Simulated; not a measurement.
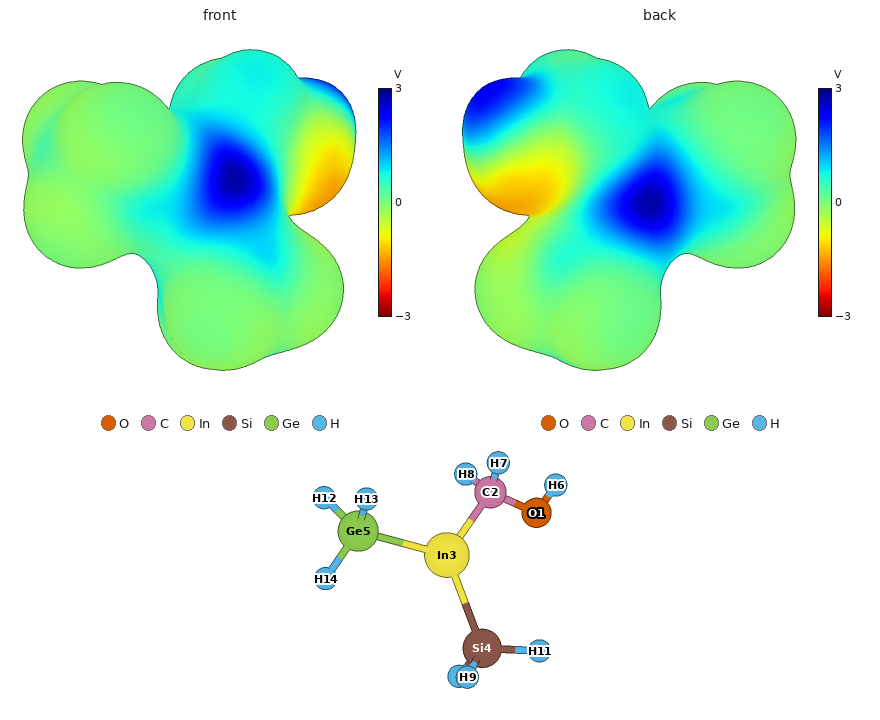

The picture shows: CH9GeInOSi. The electrostatic potential painted on the density surface at 0.002 e/bohr³, seen from the front and from behind; red is negative and blue positive. The bare structure is drawn below in the same view.

Geometry: PBE0-D4/def2-TZVP; core potentials replace the inner electrons of In.

Level of theory: RKS PBE0-D4/def2-TZVPP.

Input

```
crystal:
  periodic: [false, false, false]
  atoms:
    - {symbol: O, position_ang: [-1.745156, 1.248426, 1.811753]}
    - {symbol: C, position_ang: [-0.610426, 0.404686, 1.910056]}
    - {symbol: In, position_ang: [0.099424, -0.053948, -0.097081]}
    - {symbol: Si, position_ang: [-1.105853, 0.911446, -2.160491]}
    - {symbol: Ge, position_ang: [2.180756, -1.632588, -0.292335]}
    - {symbol: H, position_ang: [-2.057950, 1.452817, 2.697532]}
    - {symbol: H, position_ang: [0.209007, 0.878071, 2.468750]}
    - {symbol: H, position_ang: [-0.842406, -0.540980, 2.419503]}
    - {symbol: H, position_ang: [-0.145961, 1.184587, -3.266980]}
    - {symbol: H, position_ang: [-2.084787, -0.095740, -2.663249]}
    - {symbol: H, position_ang: [-1.849213, 2.167311, -1.871820]}
    - {symbol: H, position_ang: [2.032090, -2.898208, 0.578791]}
    - {symbol: H, position_ang: [3.459584, -0.918412, 0.197001]}
    - {symbol: H, position_ang: [2.460871, -2.107486, -1.731450]}
basis:
  gaussian: {orbitals: def2-TZVPP}
hamiltonian: {xc: pbe0, dispersion: d4}
output: {orbitals: {seedname: orbitals}}
```

Run with:

```sh
dft run in.yaml --threads 2 --pin off --events-out ev --progress --plain --max-ram 32768MiB --backend cuda --devices 0, --max-vram 18GiB
```

Where is the surface potential most negative and most positive?

The most negative region (about −1.4 V) lies over O1, the most positive (about +2.7 V) over In3. O1 is a likely acceptor of a hydrogen bond.

Run time: the PBE0-D4/def2-TZVPP single point behind this (14 atoms in its input) took 12 s on one NVIDIA H100 GPU, with 2 threads of AMD EPYC 7R13. The host and GPU were shared, and the program was a development build.
